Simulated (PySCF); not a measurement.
**C4H6ClN: spin–spin coupling calculation**

System: C4H6ClN.
Method: PBE0/6-31G* indirect spin-spin coupling, non-relativistic, gas phase (PySCF 2.14.0).

The geometry comes from this level: GFN2-xTB.

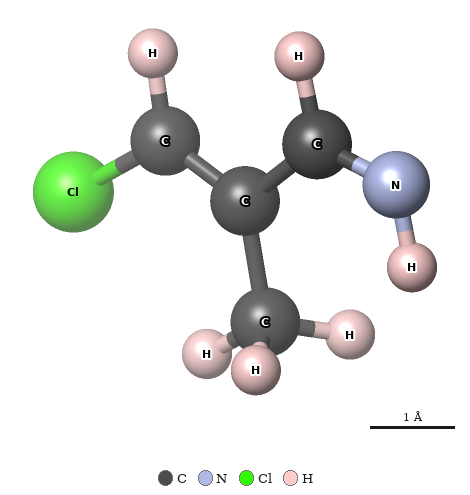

Figure 1. The input geometry (ball-and-stick view, seen at a tilt). Bond lengths as drawn: C–C 1.34 to 1.50 Å, C–Cl 1.71 Å, C–H 1.08 to 1.09 Å, C–N 1.26 Å and H–N 1.02 Å.

Results in brief

| quantity | value |
| --- | --- |
| outcome | converged |
| total energy | −670.523051 hartree |
| HOMO | −7.24 eV |
| LUMO | −1.15 eV |
| dipole moment | 1.28 D |
| hardware | 1 CPU thread, shared host |
| wall time | 10 s |
| peak memory | 0.55 GiB |

Settings chosen away from the usual ones: PBE0/6-31G*.

Input file
```
{"job": {"kind": "j", "xc": "PBE0", "basis": "6-31G*"}, "charge": 0, "multiplicity": 1}
C      0.795702    -0.929695    -0.437945
C      0.080443     0.291484     0.048744
C     -1.342277     0.169292     0.392616
N     -2.075209    -0.851886     0.332790
C      0.655203     1.488619     0.189950
Cl     2.299552     1.826482    -0.160742
H      0.321319    -1.305743    -1.344444
H      1.835811    -0.707559    -0.655509
H      0.755910    -1.713591     0.318446
H     -1.820911     1.079895     0.743377
H     -1.615581    -1.699447     0.002406
H      0.111235     2.351465     0.544283
```

The first line tells a small driver script what to run in PySCF; the rest is the geometry in Å.

Run as:
```bash
OMP_NUM_THREADS=1 python <driver script> task.json out
```

The program's output
```
coarse grid: 10752 points
cycle   1  E = -670.5273396705  dE =  7.898e-01  |g| = 4.355e-01  |ddm| = 3.405e+00
cycle   2  E = -670.4535136372  dE =  7.383e-02  |g| = 7.056e-01  |ddm| = 1.279e+00
cycle   3  E = -670.5735735376  dE = -1.201e-01  |g| = 1.124e-01  |ddm| = 8.637e-01
cycle   4  E = -670.5768786984  dE = -3.305e-03  |g| = 2.829e-02  |ddm| = 1.511e-01
cycle   5  E = -670.5770658776  dE = -1.872e-04  |g| = 9.302e-03  |ddm| = 4.265e-02
cycle   6  E = -670.5770874305  dE = -2.155e-05  |g| = 3.378e-03  |ddm| = 1.472e-02
cycle   7  E = -670.5770900813  dE = -2.651e-06  |g| = 9.945e-04  |ddm| = 3.803e-03
final grid: 99808 points
cycle   8  E = -670.5230358158  dE = -3.205e-05  |g| = 7.485e-03  |ddm| = 3.058e-02
cycle   9  E = -670.5230329867  dE =  2.829e-06  |g| = 8.429e-03  |ddm| = 1.667e-02
cycle  10  E = -670.5230504480  dE = -1.746e-05  |g| = 1.230e-03  |ddm| = 9.212e-03
cycle  11  E = -670.5230508021  dE = -3.541e-07  |g| = 3.267e-04  |ddm| = 1.377e-03
cycle  12  E = -670.5230508261  dE = -2.401e-08  |g| = 9.355e-05  |ddm| = 4.748e-04
cycle  13  E = -670.5230508283  dE = -2.149e-09  |g| = 3.285e-05  |ddm| = 1.414e-04
cycle  14  E = -670.5230508285  dE = -2.228e-10  |g| = 1.397e-05  |ddm| = 4.707e-05
```

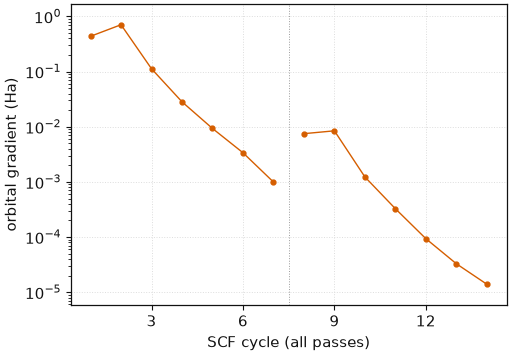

Figure 2. Convergence of the self-consistent field: orbital gradient against the SCF cycle. The dotted line marks the change from a coarse to the final integration grid. The first 7 cycles use a coarse grid, the final grid takes over at cycle 8, and the field converges after 14 cycles in all.

```
converged SCF energy = -670.5230508285

Indirect spin-spin couplings (Hz)
  i      j    bonds     total        FC       PSO       DSO        SD
  0 C    1 C    1     56.393    57.276    -1.132     0.248         -
  0 C    2 C    2      0.140     0.207    -0.073     0.006         -
  0 C    3 N    3     -0.080    -0.169     0.066     0.004     0.019
  0 C    4 C    2     -2.394    -2.195    -0.186    -0.012         -
  0 C    6 H    1    143.259   141.477     0.993     0.790         -
  0 C    7 H    1    146.532   144.868     0.838     0.826         -
  0 C    8 H    1    143.276   141.494     0.992     0.790         -
  0 C    9 H    3      2.646     2.833     0.266    -0.453         -
  0 C   10 H    4     -0.423    -0.624    -0.185     0.386         -
  0 C   11 H    3      5.431     5.680     0.229    -0.478         -
  1 C    2 C    1     60.547    62.379    -2.123     0.291         -
  1 C    3 N    2      3.204     2.700    -0.161     0.019     0.645
  1 C    4 C    1     97.680   104.754    -7.344     0.270         -
  1 C    6 H    2     -9.144    -9.156    -0.001     0.013         -
  1 C    7 H    2     -4.139    -3.959    -0.184     0.004         -
  1 C    8 H    2     -9.127    -9.138    -0.002     0.013         -
  1 C    9 H    2     12.074    12.495    -0.304    -0.117         -
  1 C   10 H    3     11.144    11.176    -0.130     0.099         -
  1 C   11 H    2     -0.197     1.133    -1.038    -0.292         -
  2 C    3 N    1    -12.952   -17.950     6.884    -0.056    -1.830
  2 C    4 C    2      2.032     2.038    -0.038     0.032         -
  2 C    6 H    3      2.576     2.683    -0.112     0.006         -
  2 C    7 H    3      6.003     6.160     0.230    -0.386         -
  2 C    8 H    3      2.584     2.690    -0.112     0.007         -
  2 C    9 H    1    174.440   173.869    -0.493     1.064         -
  2 C   10 H    2     -8.993    -6.111    -2.202    -0.680         -
  2 C   11 H    3      6.493     6.506    -0.207     0.194         -
  3 N    4 C    3     -4.286    -2.726    -0.035     0.035    -1.560
  3 N    6 H    4      0.750     0.654     0.084    -0.021     0.034
  3 N    8 H    4      0.746     0.651     0.083    -0.021     0.034
  3 N    9 H    2     -9.690   -11.012     1.211     0.208    -0.097
  3 N   10 H    1    -52.333   -51.532    -0.482    -0.307    -0.011
  3 N   11 H    4      1.271     1.179    -0.053     0.117     0.030
  4 C    6 H    3      9.265     9.361     0.204    -0.300         -
  4 C    7 H    3      4.985     5.223    -0.359     0.121         -
  4 C    8 H    3      9.255     9.350     0.205    -0.300         -
  4 C    9 H    3      2.838     2.812    -0.168     0.194         -
  4 C   10 H    4     -2.690    -2.747     0.351    -0.294         -
  4 C   11 H    1    194.028   193.354    -0.421     1.095         -
  6 H    7 H    2    -17.353   -16.472     1.324    -2.204         -
  6 H    8 H    2    -20.821   -19.976     1.421    -2.266         -
  6 H    9 H    4     -1.430    -0.776     0.930    -1.584         -
  6 H   10 H    5      1.152     0.343    -1.423     2.232         -
  6 H   11 H    4     -3.750    -3.068     0.971    -1.653         -
  7 H    8 H    2    -17.333   -16.451     1.325    -2.206         -
  7 H   10 H    5     -0.580    -0.262     0.616    -0.934         -
  7 H   11 H    4     -1.054    -0.172     0.924    -1.807         -
  8 H    9 H    4     -1.425    -0.772     0.928    -1.581         -
  8 H   10 H    5      1.146     0.338    -1.420     2.228         -
  8 H   11 H    4     -3.731    -3.049     0.972    -1.653         -
  9 H   10 H    3     24.105    26.391     1.825    -4.112         -
  9 H   11 H    4      0.247    -0.650    -1.165     2.062         -
 10 H   11 H    5      0.450     0.999     0.823    -1.372         -
```

Hardware: one thread of Arm Neoverse V2. The machine was shared with other jobs.
